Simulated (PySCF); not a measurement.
**C2H4O (oxirane) at 6 levels**

We compute a comparison of 6 runs (HF/def2-SVPD, HF/TZP-DKH, QTP17/DZP, DF-CCSD(T)/6-311G**) of C2H4O (oxirane). 

The calculation is run with PySCF 2.14.0.

7 further runs of the same task are left out: 2 that didn't finish, 5 set aside as unsound or not needed.

**1. The molecule**

C2H4O has 7 atoms, charge 0, and is taken as a singlet. SMILES: `C1CO1`. Geometry: relaxed at PBE0-D4/def2-TZVP.

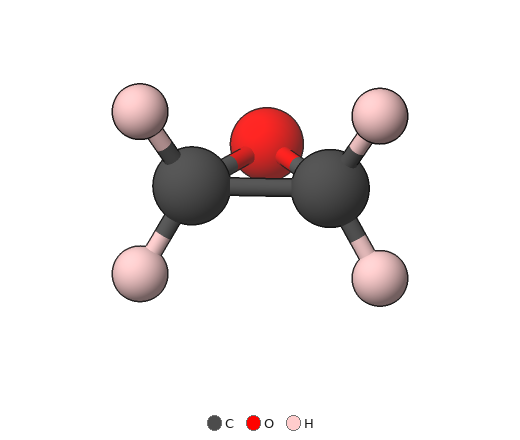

The structure, seen from a chosen angle (carbon dark grey, oxygen red, hydrogen pink).

**2. Localised orbitals at HF/def2-SVPD (density fitting with def2-universal-jkfit) (run 1)**

Input file run.py:

```python
import numpy
from pyscf import gto, scf, lo

molecule = gto.M(
    atom=[
    ('C', (-0.604500, -0.272900, -0.303700)),
    ('C', (0.650000, 0.164200, 0.297000)),
    ('O', (-0.339900, 1.100600, -0.086300)),
    ('H', (-0.619200, -0.584700, -1.344900)),
    ('H', (-1.378400, -0.703100, 0.326900)),
    ('H', (0.797000, 0.054800, 1.368500)),
    ('H', (1.556200, 0.173200, -0.303300)),
],
    verbose=3,
    basis='def2-svpd',
    max_memory=1860,
    spin=0,
    charge=0,
)

mf = scf.RHF(molecule)
mf = mf.density_fit(auxbasis='def2-universal-jkfit')
mf.kernel()

e_final = mf.e_tot
print(f'total energy: {e_final:.8f} hartree')
occ = mf.mo_coeff[:, 0:molecule.nelec[0]]
loc = lo.Boys(molecule, occ).kernel()
r1 = numpy.einsum('xij,ip,jp->px', molecule.intor('int1e_r'), loc, loc)
spread = numpy.einsum('ij,ip,jp->p', molecule.intor('int1e_r2'), loc, loc) - (r1 ** 2).sum(1)
centres = r1 * 0.529177
print('orbital  centre (A)  spread (bohr^2)')
for i, (c, s) in enumerate(zip(centres, spread), 1):
    print('%3d %9.4f %9.4f %9.4f %9.4f' % (i, *c, s))
```

The run is started by

```
$ OMP_NUM_THREADS=1 python run.py
```

The program printed:

```text
converged SCF energy = -152.760989957878
total energy: -152.76098996 hartree
orbital  centre (A)  spread (bohr^2)
  1   -0.3398    1.1002   -0.0863    0.0555
  2    0.6498    0.1644    0.2969    0.1013
  3   -0.6044   -0.2726   -0.3037    0.1013
  4    0.1136    0.8383    0.1011    2.0036
  5   -0.4252    1.3722   -0.1058    1.8216
  6    1.2718    0.1689   -0.1105    2.2649
  7   -0.3237    1.0489   -0.0826    2.3810
  8    0.7542    0.0882    1.0291    2.2650
  9   -0.5555    0.6051   -0.2193    2.0037
 10   -1.1345   -0.5699    0.1248    2.2650
 11    0.0956   -0.2864    0.0133    2.6583
 12   -0.6169   -0.4892   -1.0148    2.2648
```

Wall time 1.5 s (1 thread of Arm Neoverse N1, shared host); peak memory 0.13 GiB.

**3. The energy at HF/TZP-DKH (sfX2C, density fitting with def2-universal-jkfit) (run 2)**

Input file mol.sdf:

```

     RDKit          3D

  7  7  0  0  0  0  0  0  0  0999 V2000
   -0.6045   -0.2729   -0.3037 C   0  0  0  0  0  0  0  0  0  0  0  0
    0.6500    0.1642    0.2970 C   0  0  0  0  0  0  0  0  0  0  0  0
   -0.3399    1.1006   -0.0863 O   0  0  0  0  0  0  0  0  0  0  0  0
   -0.6192   -0.5847   -1.3449 H   0  0  0  0  0  0  0  0  0  0  0  0
   -1.3784   -0.7031    0.3269 H   0  0  0  0  0  0  0  0  0  0  0  0
    0.7970    0.0548    1.3685 H   0  0  0  0  0  0  0  0  0  0  0  0
    1.5562    0.1732   -0.3033 H   0  0  0  0  0  0  0  0  0  0  0  0
  2  1  1  0
  3  2  1  0
  3  1  1  0
  4  1  1  0
  5  1  1  0
  6  2  1  0
  7  2  1  0
M  END
$$$$
```

Input file job.py:

```python
from pyscf import gto, scf
from rdkit import Chem

rd = Chem.MolFromMolFile('mol.sdf', removeHs=False, sanitize=False)
xyz = rd.GetConformer().GetPositions()
geom = [(a.GetSymbol(), tuple(x)) for a, x in zip(rd.GetAtoms(), xyz)]
for s, x in geom:
    print('%-2s %12.6f %12.6f %12.6f' % (s, *x))

mol = gto.M(
    atom=geom,
    charge=0,
    max_memory=1860,
    verbose=4,
    basis='tzp-dkh',
)

mf = scf.RHF(mol)
mf = mf.x2c()
mf = mf.density_fit(auxbasis='def2-universal-jkfit')
mf.init_guess = 'huckel'
mf.kernel()

e_final = mf.e_tot
print('E(%s) = %.9f' % ('HF', e_final))
```

The run is started by

```
$ OMP_NUM_THREADS=1 python job.py
```

The program printed:

```text
C     -0.604500    -0.272900    -0.303700
C      0.650000     0.164200     0.297000
O     -0.339900     1.100600    -0.086300
H     -0.619200    -0.584700    -1.344900
H     -1.378400    -0.703100     0.326900
H      0.797000     0.054800     1.368500
H      1.556200     0.173200    -0.303300

PySCF version 2.14.0

[... 67 lines left out ...]
Atomic HF for atom  C  converged. SCF energy = -37.335607421294
[... 26 lines left out ...]
Atomic HF for atom  O  converged. SCF energy = -74.2871369456429
[... 2 lines left out ...]
Atomic HF for atom  H  converged. SCF energy = -0.499754125954291
[... 27 lines left out ...]
converged SCF energy = -153.007871767358
E(HF) = -153.007871767
```

Wall time 2.2 s (1 thread of Arm Neoverse N1, shared host); peak memory 0.19 GiB.

Runs 3 to 5 aren't shown in full; the table further down has their settings and results.

**4. The energy at DF-CCSD(T)/6-311G(d,p) (density fitting with cc-pvtz-jkfit, Cartesian functions) (run 6)**

Input file input.py:

```python
# C1CO1
from pyscf import gto, cc

system = gto.Mole()
system.atom = '''
C
C 1 1.457967
O 2 1.415509 1 59.00454
H 1 1.086983 3 115.33863 2 -110.54524
H 1 1.087037 4 115.62793 3 138.79592
H 2 1.087055 3 115.34416 1 -110.54408
H 2 1.087032 6 115.62227 3 138.79474
'''
system.verbose = 3
system.basis = '6-311g**'
system.charge = 0
system.cart = True
system.max_memory = 1860
system.build()

hf = system.RHF()
hf = hf.density_fit(auxbasis='cc-pvtz-jkfit')
hf.diis_start_cycle = 5
hf.damp = 0.4
hf.kernel()

mycc = cc.CCSD(hf).density_fit()
mycc.kernel()
e_t = mycc.ccsd_t()
e_tot = mycc.e_tot + e_t
print('Final energy', e_tot)
```

The run is started by

```
$ OMP_NUM_THREADS=1 python input.py
```

The program printed:

```text
converged SCF energy = -152.907320088342
E(RCCSD) = -153.4889055564682  E_corr = -0.5815854681265278
RCCSD(T) correction = -0.018964188183967
Final energy -153.50786974465217
```

Wall time 78 s (1 thread of Arm Neoverse N1, shared host); peak memory 0.37 GiB.

**5. Overview of the runs**

```tsv
run	level	task	starting guess	energy (Eh)	dipole moment (D) of the reference	HOMO energy (eV)	LUMO energy (eV)	wall time
1	HF/def2-SVPD (density fitting with def2-universal-jkfit)	localise	minao	-152.760990	2.24	-12.37	2.76	1.5 s
2	HF/TZP-DKH (sfX2C, density fitting with def2-universal-jkfit)	energy	huckel	-153.007872	2.18	-12.27	4.41	2.2 s
3	HF/TZP-DKH (sfX2C, density fitting)	energy	minao	-153.007898	2.18	-12.27	4.41	3.3 s
4	QTP17/DZP (density fitting, SMD carbontetrachloride)	properties	minao	-153.211217	2.34	-10.28	3.19	27 s
5	DF-CCSD(T)/6-311G** (density fitting with cc-pvtz-jkfit)	energy	minao	-153.497422	2.27	-12.20	4.38	66 s
6	DF-CCSD(T)/6-311G** (density fitting with cc-pvtz-jkfit, Cartesian functions)	energy	minao	-153.507870	2.26	-12.20	4.32	78 s
```

**6. Summary of results**

```
                                    quantity          value
                         run 6: total energy  -153.50787 Eh
 run 6: dipole moment (Hartree–Fock density)         2.26 D
  run 6: HOMO energy (Hartree–Fock orbitals)      -12.20 eV
  run 6: LUMO energy (Hartree–Fock orbitals)        4.32 eV
run 6: HOMO–LUMO gap (Hartree–Fock orbitals)       16.51 eV
                   run 6: correlation energy     -600.5 mEh
                       run 6: (T) correction     -18.96 mEh
                        run 6: T1 diagnostic          0.009
```

What this shows: Over runs 1, 2, 3, 4 the dipole moment (its size) runs from 2.18 D (HF/TZP-DKH) to 2.34 D (QTP17/DZP). The two ends differ in method and basis and solvent and Hamiltonian. Over runs 1, 2, 3, 4 the HOMO–LUMO gap runs from 13.47 eV (QTP17/DZP) to 16.69 eV (HF/TZP-DKH). All runs together took 3 min, the longest 78 s.
